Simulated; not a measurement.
# Bands of VSi₂N₄ monolayer along high-symmetry lines by spin

VSi₂N₄ monolayer; a = 2.862 Å in the plane. Computed with r²SCAN (a plane-wave cutoff of 500 eV and 18 × 18 × 1 k-points). The cell of 7 atoms carries a moment of 1.00 μB. Zero is the Fermi level, the same for both spins.

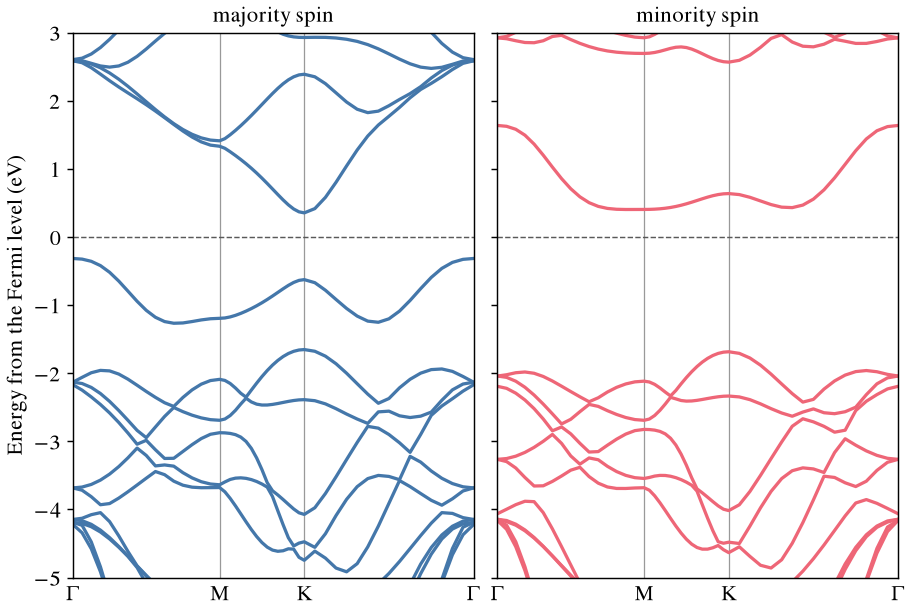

The majority spin has a gap of 0.67 eV at the Fermi level on these lines, from −0.32 to 0.35 eV. The minority spin has a gap of 2.09 eV at the Fermi level on these lines, from −1.69 to 0.40 eV. The bands are those of this one magnetic state; whether another order of the moments lies lower isn't tested here.

Run time: 68 s on 4 threads of Arm Neoverse V2, shared host (SCF, bands and DOS, r2SCAN-D4, spin-polarised, VSi2N4, 7 atoms, k-mesh 18×18×1, cutoff 500 eV).
